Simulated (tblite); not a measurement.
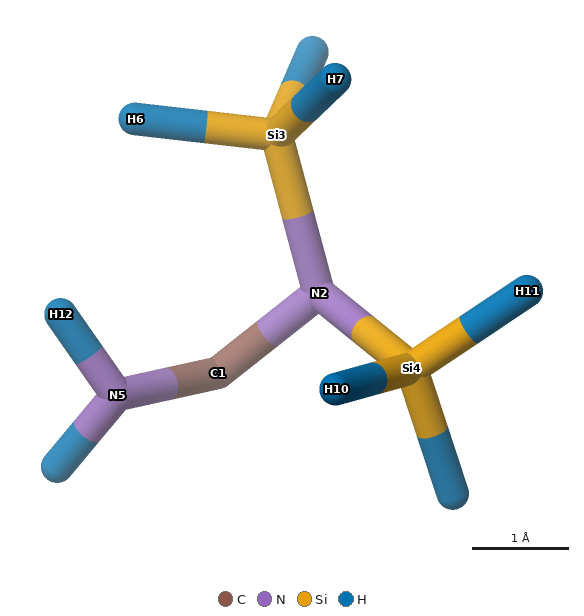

*The structure as given in the input (stick view, seen at a tilt; atoms are numbered from 1 in the order of the input).*

Bond lengths as drawn: C–N 1.42 to 1.43 Å, H–N 1.04 to 1.06 Å, H–Si 1.47 to 1.49 Å and N–Si 1.74 to 1.77 Å.

# Geometry relaxation of CH$_{8}$N$_{2}$Si$_{2}$ (part 1 of 2)

- system: CH$_{8}$N$_{2}$Si$_{2}$, multiplicity 3, SMILES N[C]N([SiH3])[SiH3]
- method: GFN2-xTB geometry optimisation, gas phase (tblite 0.8.0)

### Log
```
step      E/eV     max force
  0    -418.57150    3.006
  1    -418.80326    1.404
  2    -418.87490    1.109
  3    -418.91398    0.996
  4    -418.96892    0.547
  5    -418.99438    0.381
  6    -419.01071    0.400
  7    -419.02666    0.408
  8    -419.04054    0.315
  9    -419.05133    0.286
 10    -419.06278    0.264
 11    -419.08104    0.424
 12    -419.11461    0.522
 13    -419.15357    0.473
 14    -419.17359    0.445
 15    -419.19043    0.344
 16    -419.20788    0.513
 17    -419.23018    0.647
 18    -419.25232    0.454
 19    -419.26526    0.541
 20    -419.27437    0.404
 21    -419.28431    0.290
 22    -419.29423    0.233
 23    -419.30141    0.162
 24    -419.30764    0.157
 25    -419.31108    0.151
 26    -419.31383    0.145
 27    -419.31678    0.130
 28    -419.31997    0.143
 29    -419.32347    0.184
 30    -419.32752    0.209
 31    -419.33175    0.225
 32    -419.33478    0.263
 33    -419.33739    0.175
 34    -419.33936    0.168
 35    -419.34348    0.149
 36    -419.34636    0.176
 37    -419.35073    0.182
 38    -419.35358    0.157
 39    -419.35568    0.117
 40    -419.35775    0.123
 41    -419.36034    0.167
 42    -419.36327    0.175
 43    -419.36558    0.142
 44    -419.36735    0.126
 45    -419.36897    0.117
 46    -419.37095    0.106
 47    -419.37311    0.115
 48    -419.37500    0.110
 49    -419.37611    0.066
 50    -419.37670    0.063
 51    -419.37723    0.065
 52    -419.37795    0.076
 53    -419.37874    0.082
 54    -419.37930    0.056
 55    -419.37956    0.044
 56    -419.37969    0.037
 57    -419.37980    0.040
 58    -419.37993    0.032
 59    -419.38002    0.025
 60    -419.38008    0.023
 61    -419.38012    0.016
 62    -419.38016    0.021
 63    -419.38020    0.019
 64    -419.38023    0.011
 65    -419.38025    0.011
 66    -419.38028    0.018
 67    -419.38033    0.025
 68    -419.38042    0.037
 69    -419.38055    0.042
 70    -419.38068    0.032
 71    -419.38078    0.021
 72    -419.38084    0.018
 73    -419.38090    0.021
 74    -419.38098    0.024
 75    -419.38108    0.024
 76    -419.38117    0.018
 77    -419.38122    0.013
 78    -419.38124    0.012
 79    -419.38127    0.013
 80    -419.38130    0.014
 81    -419.38136    0.015
 82    -419.38142    0.018
 83    -419.38148    0.021
 84    -419.38153    0.021
 85    -419.38156    0.016
 86    -419.38159    0.013
 87    -419.38161    0.015
 88    -419.38164    0.018
 89    -419.38169    0.022
 90    -419.38178    0.029
 91    -419.38190    0.032
 92    -419.38202    0.024
 93    -419.38208    0.020
 94    -419.38212    0.019
 95    -419.38217    0.018
 96    -419.38225    0.025
 97    -419.38237    0.035
 98    -419.38251    0.036
 99    -419.38262    0.024
100    -419.38269    0.017
101    -419.38273    0.015
102    -419.38278    0.018
103    -419.38283    0.028
104    -419.38289    0.028
105    -419.38297    0.024
106    -419.38305    0.024
107    -419.38312    0.026
108    -419.38319    0.026
109    -419.38326    0.021
110    -419.38331    0.018
111    -419.38334    0.015
112    -419.38338    0.021
113    -419.38345    0.026
114    -419.38356    0.031
115    -419.38370    0.038
116    -419.38387    0.044
117    -419.38408    0.050
118    -419.38404    0.090
119    -419.38403    0.080
120    -419.38461    0.031
121    -419.38482    0.037
122    -419.38524    0.048
123    -419.38548    0.036
124    -419.38565    0.031
125    -419.38578    0.023
126    -419.38585    0.024
127    -419.38597    0.026
128    -419.38606    0.033
129    -419.38617    0.032
130    -419.38624    0.024
131    -419.38630    0.020
132    -419.38635    0.019
133    -419.38641    0.020
134    -419.38646    0.018
135    -419.38649    0.014
136    -419.38650    0.011
137    -419.38652    0.011
138    -419.38653    0.012
139    -419.38654    0.009
140    -419.38655    0.012
141    -419.38657    0.016
142    -419.38659    0.016
143    -419.38661    0.011
144    -419.38662    0.007
```

### Trajectory as extended XYZ (Å, eV, eV/Å), 25 frames, from step=0 to step=144
```
13
Properties=species:S:1:pos:R:3:forces:R:3 step=0 energy=-418.57150
C    -0.9921   -0.6913   -0.9393    1.7290   1.5760   1.8880
N     0.2551   -0.0162   -0.7411   -1.0490  -1.1680   0.0860
Si    0.1466    1.6240   -0.1675   -0.3690   1.4040  -0.5470
Si    1.4537   -1.0053    0.1123    0.4460  -0.6940  -0.2490
N    -1.7395   -0.9047    0.2461   -1.6340  -1.1150  -1.5460
H    -1.2117    1.9295    0.3597    0.2800  -0.2060   0.0820
H     1.1582    2.0271    0.8316   -0.2170  -0.3200  -0.1850
H     0.2580    2.5508   -1.3263    0.0830  -0.3790   0.1700
H     1.5367   -2.2905   -0.6174   -0.0920   0.3540   0.0850
H     1.0448   -1.2600    1.5020   -0.0320   0.0850  -0.1070
H     2.7943   -0.3614    0.1249   -0.4770  -0.0070  -0.0850
H    -2.1419   -0.0302    0.6357    0.2490  -0.3790  -0.2660
H    -2.5487   -1.5417   -0.0179    1.0830   0.8510   0.6730
13
Properties=species:S:1:pos:R:3:forces:R:3 step=6 energy=-419.01071
C    -0.9146   -0.5841   -0.8343   -0.0670  -0.0150  -0.0690
N     0.2941    0.0008   -0.6103   -0.3030  -0.1630   0.1250
Si    0.1225    1.7020   -0.2164   -0.0220   0.1100  -0.0260
Si    1.4926   -1.0640    0.1195    0.0410  -0.0330   0.0550
N    -1.8001   -0.9234    0.1878    0.0860   0.0390   0.0280
H    -1.1997    1.9029    0.3891   -0.0600   0.0460   0.0400
H     1.1257    1.9822    0.8005    0.1140   0.1190   0.0480
H     0.2798    2.5401   -1.3928    0.0040  -0.0810  -0.1760
H     1.5217   -2.2969   -0.6494   -0.0440  -0.0170  -0.1080
H     1.0411   -1.2556    1.4906    0.0150  -0.1600   0.2030
H     2.7528   -0.3435    0.1051    0.1750   0.0720  -0.0440
H    -2.1394   -0.0721    0.6397   -0.1820  -0.1190   0.1710
H    -2.5633   -1.5584   -0.0262    0.2430   0.2030  -0.2460
13
Properties=species:S:1:pos:R:3:forces:R:3 step=12 energy=-419.11461
C    -0.9302   -0.4955   -0.7730    0.2380   0.2660  -0.2110
N     0.2794    0.0059   -0.4619    0.4720   0.2120   0.0650
Si    0.1118    1.7489   -0.2368    0.0460  -0.3950   0.1290
Si    1.5273   -1.0885    0.1717   -0.3290   0.1920   0.0170
N    -1.8166   -0.9218    0.1886   -0.1570  -0.3860  -0.0020
H    -1.1982    1.9367    0.4082    0.0420   0.1590  -0.0340
H     1.1477    2.0505    0.7603    0.0030   0.2120  -0.1230
H     0.2842    2.4437   -1.5102   -0.0470  -0.1050   0.0390
H     1.4885   -2.2580   -0.7011    0.0130   0.0000   0.0310
H     1.0948   -1.3680    1.5528    0.1970  -0.0720  -0.1270
H     2.7709   -0.3350    0.0693    0.0310  -0.0320   0.0620
H    -2.2245   -0.1712    0.7401   -0.0890   0.1410   0.1660
H    -2.5218   -1.5176   -0.2050   -0.4210  -0.1910  -0.0120
13
Properties=species:S:1:pos:R:3:forces:R:3 step=18 energy=-419.25232
C    -0.9275   -0.3144   -0.6786   -0.2170  -0.2570   0.0860
N     0.3155    0.0241   -0.2627   -0.3110  -0.0850   0.0540
Si    0.1068    1.7506   -0.2223   -0.0750   0.3480  -0.0330
Si    1.5395   -1.1003    0.2251    0.3640  -0.2300  -0.1430
N    -1.8715   -0.9567    0.1056   -0.2340   0.0940  -0.0020
H    -1.1709    2.0767    0.4220    0.0600   0.0720   0.0650
H     1.1900    2.2647    0.6388    0.0050   0.0550  -0.1020
H     0.2525    2.2419   -1.5936   -0.0620  -0.0130   0.0730
H     1.4473   -2.2021   -0.7365    0.0240  -0.0090   0.0900
H     1.2602   -1.5509    1.5908    0.0400   0.0020   0.0300
H     2.7921   -0.3546    0.0752   -0.0870  -0.0740   0.1120
H    -2.3227   -0.3851    0.8313    0.2600  -0.0120  -0.0740
H    -2.5980   -1.4640   -0.3920    0.2330   0.1090  -0.1560
13
Properties=species:S:1:pos:R:3:forces:R:3 step=24 energy=-419.30764
C    -0.9369   -0.2844   -0.6094    0.1060  -0.0240  -0.0710
N     0.2848    0.0289   -0.1167   -0.0520  -0.0090   0.0880
Si    0.0967    1.7767   -0.2174   -0.0690  -0.0710  -0.0150
Si    1.5562   -1.1217    0.2356    0.0410   0.0460  -0.0540
N    -1.9281   -0.9638    0.0544    0.1330  -0.0150   0.0760
H    -1.1443    2.1776    0.4539    0.0470  -0.0060   0.0350
H     1.2108    2.3898    0.5364    0.0250  -0.0620  -0.0720
H     0.2152    2.1414   -1.6275   -0.0670   0.0330   0.0100
H     1.4343   -2.1994   -0.7478    0.0110   0.0340   0.0370
H     1.3661   -1.6384    1.5950   -0.0340   0.0140   0.0160
H     2.8034   -0.3719    0.1095   -0.0410  -0.0210   0.0200
H    -2.3267   -0.4954    0.8707   -0.0580  -0.0670  -0.0930
H    -2.6183   -1.4095   -0.5337   -0.0430   0.1490   0.0230
13
Properties=species:S:1:pos:R:3:forces:R:3 step=30 energy=-419.32752
C    -0.9116   -0.2879   -0.5838   -0.0580  -0.0410   0.1710
N     0.2793    0.0288   -0.0291    0.0210  -0.0070  -0.1090
Si    0.0728    1.7651   -0.2280    0.0550   0.0040   0.0230
Si    1.5671   -1.1202    0.2492   -0.0270   0.0060   0.0950
N    -1.9166   -0.9926    0.0437   -0.0880   0.1610  -0.1000
H    -1.1219    2.2015    0.4933   -0.0400  -0.0320   0.0300
H     1.2267    2.3878    0.4569    0.0300  -0.0390  -0.0410
H     0.1615    2.1203   -1.6438   -0.0890  -0.0340   0.0080
H     1.4357   -2.1795   -0.7429   -0.0010  -0.0410  -0.0660
H     1.3838   -1.6595    1.5978   -0.0210  -0.0050   0.0610
H     2.8051   -0.3740    0.1221    0.1170   0.0770   0.0030
H    -2.3380   -0.5415    0.8644    0.1060  -0.0740  -0.1250
H    -2.6307   -1.3183   -0.5968   -0.0070   0.0260   0.0510
13
Properties=species:S:1:pos:R:3:forces:R:3 step=36 energy=-419.34636
C    -0.8888   -0.2722   -0.5411   -0.0910   0.1090  -0.1040
N     0.2911    0.0208    0.0401    0.0380  -0.0440  -0.0230
Si    0.0542    1.7494   -0.2240   -0.0040  -0.0250  -0.0480
Si    1.5932   -1.1188    0.2830    0.0160  -0.0890   0.0760
N    -1.9339   -0.9824   -0.0097   -0.1330  -0.0510  -0.0770
H    -1.0951    2.2195    0.5485    0.0040  -0.0510   0.0550
H     1.2653    2.3860    0.3381    0.0170  -0.0160   0.0150
H     0.0466    2.0628   -1.6523   -0.0530  -0.0150  -0.0140
H     1.4423   -2.1540   -0.7432    0.0500   0.0370   0.0560
H     1.4097   -1.6940    1.6274    0.0220   0.0670  -0.0980
H     2.8339   -0.3621    0.1521   -0.0320  -0.0150   0.0390
H    -2.3354   -0.6229    0.8564    0.0240   0.0550   0.1140
H    -2.6697   -1.2021   -0.6726    0.1400   0.0380   0.0090
13
Properties=species:S:1:pos:R:3:forces:R:3 step=42 energy=-419.36327
C    -0.8904   -0.2487   -0.5669    0.0520  -0.0330  -0.0130
N     0.2989   -0.0111    0.0176    0.0310   0.1110  -0.0700
Si    0.0358    1.7174   -0.2319   -0.0550   0.0540   0.0000
Si    1.6093   -1.1224    0.2974   -0.0040   0.0320  -0.0700
N    -1.9410   -0.9523   -0.0407    0.0570   0.0100   0.0630
H    -1.0687    2.1674    0.6213    0.0750  -0.0280   0.0270
H     1.2915    2.3239    0.2752   -0.0560   0.0130  -0.0290
H    -0.0720    2.0622   -1.6509    0.0190   0.0050   0.0230
H     1.4929   -2.1593   -0.7201    0.0610  -0.0850  -0.0280
H     1.3974   -1.6569    1.6378   -0.0090  -0.0850   0.1520
H     2.8418   -0.3510    0.2052    0.0030   0.0160  -0.0060
H    -2.2963   -0.6202    0.8571   -0.0360   0.0090   0.0310
H    -2.6857   -1.1191   -0.6982   -0.1360  -0.0190  -0.0800
13
Properties=species:S:1:pos:R:3:forces:R:3 step=48 energy=-419.37500
C    -0.8921   -0.2533   -0.6082    0.0270  -0.0080   0.0230
N     0.3177   -0.0205   -0.0668   -0.0080  -0.1070   0.0230
Si    0.0124    1.7102   -0.2402    0.0510  -0.0420   0.0520
Si    1.6105   -1.1295    0.3027    0.0110   0.0140  -0.0060
N    -1.9470   -0.9340   -0.0551   -0.0050   0.0250  -0.0060
H    -1.0326    2.1171    0.7000   -0.0070  -0.0070   0.0220
H     1.2864    2.2968    0.2356   -0.0050   0.0780  -0.0140
H    -0.1439    2.0872   -1.6397   -0.0110   0.0580  -0.0750
H     1.5705   -2.2007   -0.6929    0.0090   0.0040   0.0530
H     1.3826   -1.6399    1.6628   -0.0400  -0.0120  -0.0520
H     2.8380   -0.3421    0.2451   -0.0340   0.0050  -0.0190
H    -2.2697   -0.5948    0.8549    0.0020  -0.0080  -0.0350
H    -2.7194   -1.0665   -0.6952    0.0100   0.0000   0.0340
13
Properties=species:S:1:pos:R:3:forces:R:3 step=54 energy=-419.37930
C    -0.8892   -0.2584   -0.6171   -0.0120   0.0130  -0.0070
N     0.3237   -0.0352   -0.0813    0.0010   0.0300   0.0010
Si    0.0141    1.7001   -0.2437   -0.0200   0.0250  -0.0180
Si    1.6162   -1.1354    0.3038   -0.0240  -0.0120   0.0240
N    -1.9498   -0.9250   -0.0592   -0.0070  -0.0260  -0.0150
H    -1.0141    2.0920    0.7258    0.0060  -0.0290  -0.0200
H     1.2777    2.3210    0.2185    0.0150   0.0030  -0.0130
H    -0.1612    2.1117   -1.6396   -0.0030  -0.0280   0.0490
H     1.6003   -2.2239   -0.6706    0.0060  -0.0090  -0.0020
H     1.3590   -1.6461    1.6579   -0.0060  -0.0020  -0.0230
H     2.8291   -0.3299    0.2456    0.0050   0.0060   0.0000
H    -2.2620   -0.5853    0.8526   -0.0040   0.0120   0.0100
H    -2.7305   -1.0555   -0.6899    0.0430   0.0160   0.0140
13
Properties=species:S:1:pos:R:3:forces:R:3 step=60 energy=-419.38008
C    -0.8875   -0.2557   -0.6192    0.0040  -0.0010   0.0060
N     0.3262   -0.0357   -0.0846    0.0050   0.0070  -0.0060
Si    0.0124    1.6991   -0.2431    0.0020  -0.0030  -0.0090
Si    1.6159   -1.1360    0.3073   -0.0030  -0.0060   0.0000
N    -1.9484   -0.9243   -0.0631    0.0170   0.0090   0.0110
H    -1.0064    2.0757    0.7387   -0.0110   0.0020   0.0110
H     1.2824    2.3226    0.1966    0.0100   0.0070   0.0010
H    -0.1847    2.1093   -1.6334   -0.0040  -0.0010  -0.0070
H     1.6143   -2.2293   -0.6624   -0.0020   0.0020  -0.0080
H     1.3499   -1.6492    1.6574   -0.0070  -0.0020   0.0010
H     2.8270   -0.3262    0.2526   -0.0050  -0.0030   0.0070
H    -2.2574   -0.5847    0.8505    0.0010  -0.0010   0.0030
H    -2.7303   -1.0355   -0.6943   -0.0080  -0.0110  -0.0100
13
Properties=species:S:1:pos:R:3:forces:R:3 step=66 energy=-419.38028
C    -0.8871   -0.2537   -0.6191    0.0000   0.0000  -0.0080
N     0.3288   -0.0327   -0.0906    0.0010   0.0020   0.0010
Si    0.0138    1.7022   -0.2436    0.0120  -0.0020   0.0050
Si    1.6126   -1.1378    0.3053    0.0070   0.0040  -0.0010
N    -1.9448   -0.9231   -0.0587    0.0000  -0.0040   0.0050
H    -1.0099    2.0716    0.7373    0.0060   0.0090   0.0010
H     1.2834    2.3268    0.2012   -0.0160  -0.0010  -0.0080
H    -0.1809    2.1101   -1.6350   -0.0040   0.0030  -0.0010
H     1.6136   -2.2304   -0.6651   -0.0060   0.0030  -0.0060
H     1.3431   -1.6499    1.6548   -0.0100  -0.0070   0.0030
H     2.8231   -0.3277    0.2541    0.0080  -0.0020   0.0080
H    -2.2571   -0.5796    0.8523    0.0030   0.0020   0.0020
H    -2.7251   -1.0459   -0.6900   -0.0010  -0.0060  -0.0010
```
